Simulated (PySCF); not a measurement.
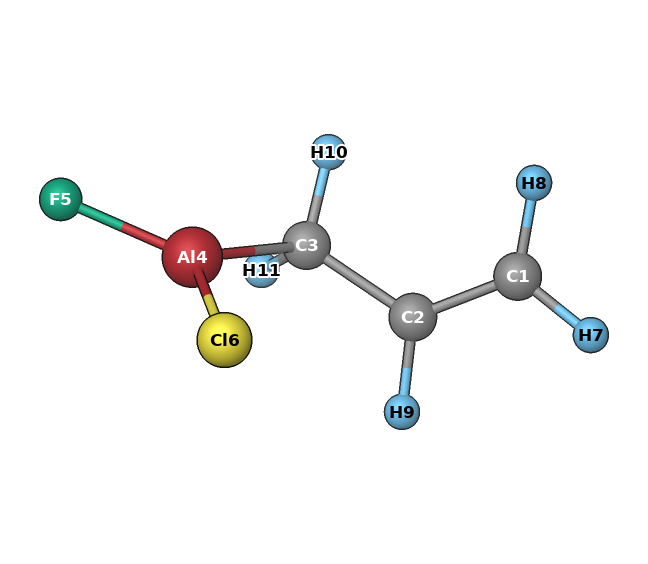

The geometry was computed by an optimisation with PBE0-D3(BJ)/def2-SVP. No frequency run is at hand to confirm it as a minimum. Level of theory: delta-SCF UKS SCAN, pcX-1 on the ionised atom, pcseg-1 elsewhere, spin-free X2C (PySCF 2.14.0).

Give the core-electron binding energies (to vacuum; p and d levels without spin–orbit splitting) of C1 1s, C2 1s, C3 1s, Al4 1s, Al4 2p, F5 1s, Cl6 1s, Cl6 2p.

| atom | level | binding energy (eV) |
| --- | --- | --- |
| C1 | 1s | 290.2 |
| C2 | 1s | 291.0 |
| C3 | 1s | 290.7 |
| Al4 | 1s | 1568.5 |
| Al4 | 2p | 82.1 |
| F5 | 1s | 692.0 |
| Cl6 | 1s | 2828.6 |
| Cl6 | 2p | 206.6 |

Cost: the PySCF run behind this (11 atoms in its input) took 37 s of wall time on one thread of Arm Neoverse V1, with a peak memory of 0.55 GiB. The host was shared, so the time is rough.
